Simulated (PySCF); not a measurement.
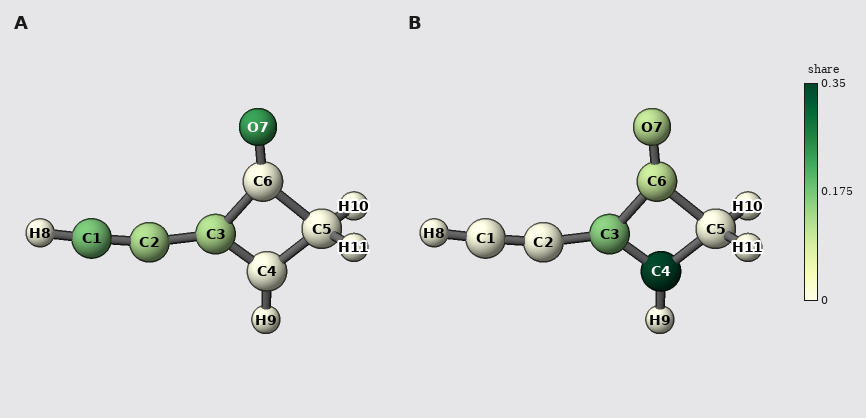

Each panel colours the atoms by their Löwdin share in one orbital (up to four of the largest shares; other atoms are shown as zero). Geometry: a frame of a GFN2-xTB molecular-dynamics simulation, not a minimum. Level of theory: PBE0/def2-SVPD (PySCF 2.14.0).

**The panels show the HOMO, LUMO, in some order. Which is which?**

A: HOMO, −7.35 eV; O7 0.23, C1 0.17, C2 0.13, C3 0.12
B: LUMO, −1.95 eV; C4 0.35, C3 0.16, O7 0.11, C6 0.10

Timing: the TDDFT PBE0/def2-SVPD run behind this (11 atoms in its input) needed 33 s (wall time) on one thread of Intel Xeon at 2.5 GHz, with a peak memory of 0.76 GiB. The host was shared, so the time is rough.
